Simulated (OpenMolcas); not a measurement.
Excited-state calculation of NH3 (part 1 of 4)

The run: excited-state calculation of NH3, SMILES N. Method and program: CASPT2/ANO-XS-VDZ, DKH2 (OpenMolcas 26.06).

The geometry comes from this level: PBE0-D4/def2-TZVP.

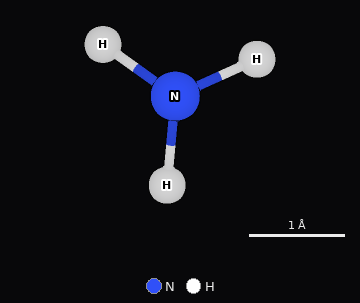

*The input geometry (ball-and-stick view, seen on its broad side).*

## Key numbers

- outcome: converged
- total energy: −56.303198 hartree
- CASSCF energy: −56.213619 hartree
- basis functions: 15
- hardware: 1 thread of Arm Neoverse V1, 24 GiB of memory available, shared host
- wall time: 5.4 s
- peak memory: 0.37 GiB

## The input
```
* H3N CASPT2

&GATEWAY
 COORD = geom.xyz
 BASIS = ANO-XS-VDZ
 GROUP = NoSym

&SEWARD
 RELATIVISTIC = R02E00

&RASSCF
 FILEORB = $CurrDir/step2.RasOrb
 SPIN = 1
 NACTEL = 8 0 0
 INACTIVE = 1
 RAS2 = 7
 CIROOT = 6 6 1
 ORBLISTING = Nothing
 ORBAPPEAR = Compact

&CASPT2
 MULTISTATE = all
 IMAGINARY = 0.2
```

## File geom.xyz
```
4

N     -0.069910     0.249470     0.110930
H      0.490470    -0.301820     0.749180
H     -0.887480    -0.301940    -0.118910
H      0.466920     0.354280    -0.741200
```

Launch command:
```bash
export MOLCAS_MEM=1860
pymolcas step11.inp > step11.log
```

## Output
```
--- Start Module: gateway ---

                                              &GATEWAY

                       available to each process: 1.9 GB of memory, 1 thread

++    Symmetry information:
      ---------------------

                    Character Table for C1

                             E
                    a        1  x, y, xy, Rz, z, xz, Ry, yz, Rx, I
--

++    Basis set information:
      ----------------------

      Basis set label: N.ANO-XS...3S2P.

      Electronic valence basis set:
      ------------------
      Associated Effective Charge   7.000000 au
      Associated Actual Charge      7.000000 au
      Nuclear Model: Finite nucleus - Gaussian distribution
        Gaussian exponent, Xi/bohr**(-2):  6.28656E+08

      Shell  nPrim  nBasis  Cartesian Spherical Contaminant
         s       8       3        X
         p       4       2        X

      Basis set label: H.ANO-XS...2S.

      Electronic valence basis set:
      ------------------
      Associated Effective Charge   1.000000 au
      Associated Actual Charge      1.000000 au
      Nuclear Model: Finite nucleus - Gaussian distribution
        Gaussian exponent, Xi/bohr**(-2):  2.12482E+09

      Shell  nPrim  nBasis  Cartesian Spherical Contaminant
         s       4       2        X
--

++    Molecular structure info:
      -------------------------

                    ************************************************
                    **** Cartesian Coordinates / bohr, angstrom ****
                    ************************************************

     Center  Label                x              y              z                     x              y              z
        1      N1              -0.132111       0.471430       0.209627             -0.069910       0.249470       0.110930
        2      H2               0.926854      -0.570357       1.415745              0.490470      -0.301820       0.749180
        3      H3              -1.677094      -0.570584      -0.224707             -0.887480      -0.301940      -0.118910
        4      H4               0.882351       0.669492      -1.400665              0.466920       0.354280      -0.741200

                    ***************************************
                    *    InterNuclear Distances / bohr    *
                    ***************************************

               1 N1            2 H2            3 H3            4 H4
    1 N1       0.000000
    2 H2       1.913491        0.000000
    3 H3       1.913482        3.077601        0.000000
    4 H4       1.913479        3.077559        3.077568        0.000000

                    *******************************************
                    *    InterNuclear Distances / angstrom    *
                    *******************************************

               1 N1            2 H2            3 H3            4 H4
    1 N1       0.000000
    2 H2       1.012576        0.000000
    3 H3       1.012571        1.628596        0.000000
    4 H4       1.012570        1.628574        1.628579        0.000000

                    **************************************
                    *    Valence Bond Angles / degree    *
                    **************************************
                          Atom centers                 Phi
                      2 H2       1 N1       3 H3       107.06
                      2 H2       1 N1       4 H4       107.06
                      3 H3       1 N1       4 H4       107.06
--

            Nuclear Potential Energy             11.94953901 au

--- Stop Module: gateway /rc=_RC_ALL_IS_WELL_ ---

--- Start Module: seward ---

                                              &SEWARD

                       available to each process: 1.9 GB of memory, 1 thread

               SEWARD will generate:
                  Multipole Moment integrals up to order  2
                  Kinetic Energy integrals
                  Nuclear Attraction integrals (finite nuclei - Gaussian type)
                  One-Electron Hamiltonian integrals
                  Velocity integrals
                  Relativistic Douglas-Kroll-Hess integrals:
                    - Parametrization         : EXP
                    - DKH order of Hamiltonian: 2
                    - DKH order of Properties : 0
                         - multipole moment operators
                         - electric potential operators
                         - contact operators
                  Orbital angular momentum around ( -0.1008   0.3598   0.1600 )
                  Velocity quadrupole around ( -0.1008   0.3598   0.1600 )
                  Two-Electron Repulsion integrals

                   Integrals are discarded if absolute value <: 1.00E-14
                   Integral cutoff threshold is set to       <: 1.00E-16

            Nuclear Potential Energy             11.94953901 au

      Basis set specifications :
      Symmetry species         a
      Basis functions           15

--- Stop Module: seward /rc=_RC_ALL_IS_WELL_ ---

--- Start Module: rasscf ---

                                              &RASSCF

                       available to each process: 1.9 GB of memory, 1 thread

      Header of the ONEINT file:
      --------------------------

      OrdInt status: non-squared

      Cartesian coordinates in angstrom:
      -----------------------------------------------------
      No.  Label        X            Y            Z
      -----------------------------------------------------
       1   N1        -0.06991000   0.24947000   0.11093000
       2   H2         0.49047000  -0.30182000   0.74918000
       3   H3        -0.88748000  -0.30194000  -0.11891000
       4   H4         0.46692000   0.35428000  -0.74120000
      -----------------------------------------------------
      Nuclear repulsion energy =   11.94953901

++    Wave function specifications:
      -----------------------------

      Number of closed shell electrons           2
      Number of electrons in active shells       8
      Max number of holes in RAS1 space          0
      Max nr of electrons in RAS3 space          0
      Number of inactive orbitals                1
      Number of active orbitals                  7
      Number of secondary orbitals               7
      Spin quantum number                      0.0
      State symmetry                             1
--

++    Orbital specifications:
      -----------------------

      Symmetry species                           1
                                                 a
      Frozen orbitals                            0
      Inactive orbitals                          1
      Active orbitals                            7
      RAS1 orbitals                              0
      RAS2 orbitals                              7
      RAS3 orbitals                              0
      Secondary orbitals                         7
      Deleted orbitals                           0
      Number of basis functions                 15
--

++    CI expansion specifications:
      ----------------------------

      Number of CSFs                           490
      Number of spin combinations              630
      Number of determinants                  1225
      Number of root(s) required                 6
      Root chosen for geometry opt.              6
      CI roots used                              1     2     3     4     5     6
      weights                                0.167 0.167 0.167 0.167 0.167 0.167
      highest root included in the CI            6
      max. size of the explicit Hamiltonian    200
--

++    Optimization specifications:
      ----------------------------

      RASSCF algorithm: Conventional
      Maximum number of macro iterations       200
      Maximum number of SX iterations          100
      Threshold for RASSCF energy            1.000E-08
      Threshold for max MO rotation          1.000E-01
      Threshold for max BLB element          1.000E-04
      Level shift parameter                  5.000E-01
      Make Quasi-Newton update
--

      The MO-coefficients are taken from the file:
      step2.RasOrb
      Title: RASSCF average (pseudo-natural) orbitals

      Total molecular charge    0.00

      ************************************************************************************************************************
      *                                            Wave function control section                                             *
      ************************************************************************************************************************

                                         RASSCF iterations: Energy and convergence statistics
                                         ----------------------------------------------------

          iter iter root      energy       change     param      element    value   shift minimum  type update hh:mm:ss
 Nr of preliminary CI iterations:   4
        1   1   64    0   -55.59642385    0.00E+00  -4.99E-01*   1   5 1 -3.28E-01*  0.30   0.00    SX    NO    0:00:00
        2   5   17    0   -55.83564900   -2.39E-01*  1.78E-01*   6   9 1 -5.31E-02*  0.00   0.00    SX    NO    0:00:00
        3   3   15    0   -55.86397869   -2.83E-02* -4.53E-02    6   9 1 -1.52E-02*  0.00   0.00    SX    NO    0:00:00
        4   3   13    0   -55.86679321   -2.81E-03* -1.68E-02    6   9 1 -5.16E-03*  0.00   0.00    SX    NO    0:00:00
        5  10   13    0   -55.88157680   -1.48E-02* -7.10E-02    6   9 1 -1.04E-02*  0.00   1.00    QN   YES    0:00:00
        6   3   14    0   -55.88054317    1.03E-03* -3.11E-02    6   9 1  1.57E-02*  0.00   0.32    LS   YES    0:00:00
        7   4   13    0   -55.88169146   -1.15E-03* -2.25E-02    7  11 1  4.82E-03*  0.00   1.55    SX   YES    0:00:00
        8   4   12    0   -55.88213989   -4.48E-04* -1.41E-02    7  11 1  2.00E-03*  0.00   1.66    LS   YES    0:00:00
        9   4   12    0   -55.88222400   -8.41E-05* -1.65E-03    2   9 1  1.13E-03*  0.00   1.05    QN   YES    0:00:00
       10   3   10    0   -55.88222895   -4.95E-06* -4.48E-04    2   9 1  1.82E-04*  0.00   1.18    QN   YES    0:00:00
       11   3    5    0   -55.88222911   -1.63E-07*  3.59E-05    3  10 1 -1.53E-05   0.00   1.03    QN   YES    0:00:00
       12   1    4    0   -55.88222911   -1.38E-09   6.86E-06    5  14 1  4.13E-06   0.00   1.18    QN   YES    0:00:00
      Convergence after 12 iterations
       13   1    4    0   -55.88222911   -5.35E-11   6.86E-06    1   2 1  3.96E-07   0.00   1.18    QN   YES    0:00:00

      ************************************************************************************************************************
                                                      Wave function printout:
                       occupation of active orbitals, and spin coupling of open shells (u,d: Spin up or down)
      ************************************************************************************************************************

      Note: transformation to natural orbitals
      has been made, which may change the order of the CSFs.

      printout of CI-coefficients larger than  0.05 for root  1
      energy=     -56.213619
      conf/sym  1111111     Coeff  Weight
             1  2222000   0.97662 0.95378
             2  222ud00  -0.05035 0.00254
            13  22u20d0   0.10728 0.01151
            39  2u2200d  -0.10728 0.01151
            74  2202020  -0.05833 0.00340
           145  2022002  -0.05833 0.00340

      printout of CI-coefficients larger than  0.05 for root  2
      energy=     -55.951075
      conf/sym  1111111     Coeff  Weight
             2  222ud00  -0.98151 0.96335
            14  22udud0   0.07618 0.00580
            40  2u2du0d  -0.07618 0.00580
            75  220ud20   0.05419 0.00294
           146  202ud02   0.05419 0.00294

      printout of CI-coefficients larger than  0.05 for root  3
      energy=     -55.851509
      conf/sym  1111111     Coeff  Weight
             4  222u0d0   0.95624 0.91440
             7  222u00d   0.22899 0.05244
            17  22ud020  -0.06503 0.00423
           148  202u0d2  -0.05641 0.00318

      printout of CI-coefficients larger than  0.05 for root  4
      energy=     -55.851507
      conf/sym  1111111     Coeff  Weight
             4  222u0d0  -0.22899 0.05244
             7  222u00d   0.95624 0.91440
            48  2u2d002   0.06502 0.00423
            83  220u02d   0.05641 0.00318

      printout of CI-coefficients larger than  0.05 for root  5
      energy=     -55.712834
      conf/sym  1111111     Coeff  Weight
            11  22u2d00   0.96342 0.92818
            31  2u22d00   0.20909 0.04372
            79  22020ud   0.05813 0.00338
           288  20u2d02  -0.05442 0.00296

      printout of CI-coefficients larger than  0.05 for root  6
      energy=     -55.712829
      conf/sym  1111111     Coeff  Weight
            11  22u2d00  -0.20909 0.04372
            31  2u22d00   0.96342 0.92818
           237  2u02d20   0.05442 0.00296

      Natural orbitals and occupation numbers for root  1
      sym 1:   1.992443   1.983174   1.983176   1.997557   0.009311   0.017169   0.017170

      Natural orbitals and occupation numbers for root  2
      sym 1:   1.997013   1.980822   1.980823   1.047208   0.947382   0.023375   0.023376

      Natural orbitals and occupation numbers for root  3
      sym 1:   1.994178   1.981138   1.989772   1.012225   0.012300   0.986883   0.023504

      Natural orbitals and occupation numbers for root  4
      sym 1:   1.994173   1.989556   1.981322   1.010588   0.011464   0.024271   0.988626

      Natural orbitals and occupation numbers for root  5
      sym 1:   1.994569   1.983825   1.021893   1.990523   0.971857   0.017013   0.020320

      Natural orbitals and occupation numbers for root  6
      sym 1:   1.994566   1.026773   1.983621   1.990463   0.967248   0.020445   0.016883

      ************************************************************************************************************************
      *                                                    Final results                                                     *
      ************************************************************************************************************************

++    Final optimization conditions:
      ------------------------------

      Average CI energy                             -55.88222911
      RASSCF energy for state  6                    -55.71282937
      Super-CI energy                                -0.00000000
      RASSCF energy change                            0.00000000
      Max change in MO coefficients              -6.376E-06
      Max non-diagonal density matrix element     6.856E-06
      Maximum BLB matrix element                  3.960E-07
      (orbital pair   1,   2 in symmetry   1)
      Norm of electronic gradient            7.717E-02
--

      Final state energy(ies):
      ------------------------

::    RASSCF root number  1 Total energy:    -56.21361944
::    RASSCF root number  2 Total energy:    -55.95107502
::    RASSCF root number  3 Total energy:    -55.85150913
::    RASSCF root number  4 Total energy:    -55.85150734
::    RASSCF root number  5 Total energy:    -55.71283440
::    RASSCF root number  6 Total energy:    -55.71282937
      Von Neumann Entropy (Root   1) =  0.18529

      Mulliken population analysis for root number:  1
      -----------------------------------------------

++    Molecular charges:
      ------------------

      Mulliken charges per centre
      ---------------------------

                N1      H2      H3      H4
      Total    7.5407  0.8198  0.8198  0.8198

      N-E     -0.5407  0.1802  0.1802  0.1802

      Total electronic charge=   10.000000

      Total            charge=   -0.000000
--

      Expectation values of various properties for root number:  1
      -----------------------------------------------------------

++    Molecular properties:
      ---------------------

      Charge (e):
                      =   -0.0000
      Dipole Moment (debye):
      Origin of the operator (angstrom)=   -0.0534    0.1904    0.0847
                   X=  4.7203E-01               Y= -1.6845E+00               Z= -7.4902E-01           Total=  1.9030E+00
      Quadrupole Moment (debye*angstrom):
      Origin of the operator (angstrom)=   -0.0534    0.1904    0.0847
                  XX= -6.6871E+00              XY=  4.6098E-01              XZ=  2.0500E-01              YY= -8.2031E+00
                  YZ= -7.3151E-01              ZZ= -6.8832E+00
      In traceless form (debye*angstrom)
                  XX=  8.5608E-01              XY=  6.9147E-01              XZ=  3.0750E-01              YY= -1.4180E+00
                  YZ= -1.0973E+00              ZZ=  5.6188E-01
--

      LoProp population analysis for root number:  1
      -----------------------------------------------

++    LoProp analysis:
      ----------------

++    Static properties:
      ------------------

      LoProp Charges per center

                   N1       H2       H3       H4
      Nuclear      7.0000   1.0000   1.0000   1.0000
      Electronic  -7.5049  -0.8317  -0.8317  -0.8317

      Total       -0.5049   0.1683   0.1683   0.1683
--

      Natural Bond Order analysis for root number:  1

++    Natural Bond Order analysis
      ---------------------------
      Based on LoProp computed density
      -------------------------------------------------------------------------------------
      Atom A       Atom B       Bond Order
      -------------------------------------------------------------------------------------
      NBO located      1.000 non-bonded electrons on atom N1
      The remaining    4.776 electrons are to be considered as diffuse
--

--

      Von Neumann Entropy (Root   2) =  1.17912
```
